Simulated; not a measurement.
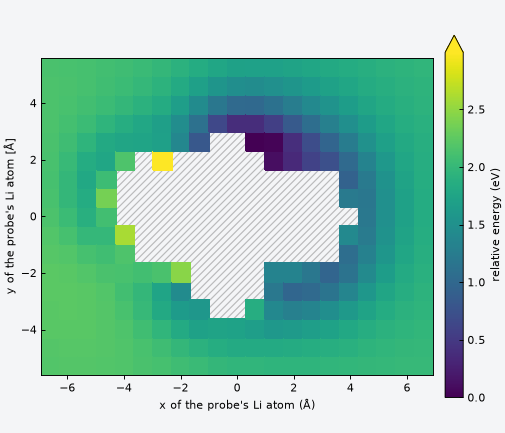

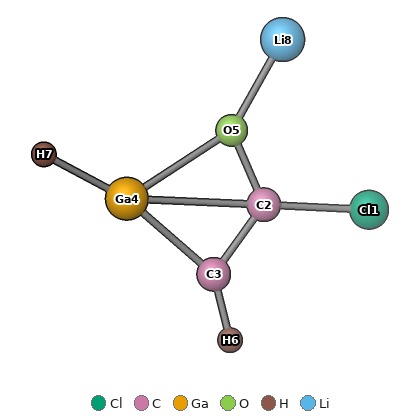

Energy landscape of C₂H₂ClGaO (SMILES ClC1=[CH][GaH][O]1) with the probe Li+. The probe is moved over the molecule's main plane. Coordinates scanned: (1) x of the probe's Li atom; (2) y of the probe's Li atom. Nothing is relaxed (molecule and probe rigid). The grid has 21 × 17 points. At 77 points there is no value (left out of the scan, as a rule where atoms come close). Points are written as (first, second). Energies are in eV, from the lowest grid point. Energies and slopes of some neighbouring points disagree (a jump in structure or state, or too coarse a mesh). Method: RKS PBE-D4/def2-SVP.

In the figure: one coloured cell a grid point, one colour for all values above the top of the scale, hatched blanks where no value was computed. The second picture is the structure at the lowest point.

Describe this landscape.

The lowest grid point is at (0.66 Å, 2.64 Å) [nearest 1 O at 1.68 Å]. The highest grid point, (−2.64 Å, 1.98 Å) [nearest 1 H at 1.38 Å], lies 2.99 eV above the lowest.

The input of one point:

```yaml
crystal:
  periodic: [false, false, false]
  atoms:
    - { symbol: Cl, position_ang: [2.129834, -0.082654, 1.2e-05] }
    - { symbol: C, position_ang: [0.37882, -0.01513, 4.2e-05] }
    - { symbol: C, position_ang: [-0.440174, -1.139333, -4.5e-05] }
    - { symbol: Ga, position_ang: [-1.898886, 0.063566, 3.6e-05] }
    - { symbol: O, position_ang: [-0.169594, 1.173551, -4.5e-05] }
    - { symbol: H, position_ang: [-0.154717, -2.194721, -4.2e-05] }
    - { symbol: H, position_ang: [-3.286994, 0.764577, 0.000193] }
    - { symbol: Li, position_ang: [0.66, 2.64, 0.0] }
total_charge: 1
basis:
  gaussian: { orbitals: def2-SVP }
hamiltonian:
  xc: pbe
  dispersion: d4
output:
  forces: true
```

Each point was launched as `dft run input.yaml --threads 1 --pin off --max-ram 2560MiB --backend cpu --events-out ev --progress --plain --runs-dir out`. Time for the 280 points that were run: 23 min on 1 thread of Arm Neoverse V2, on a shared host.
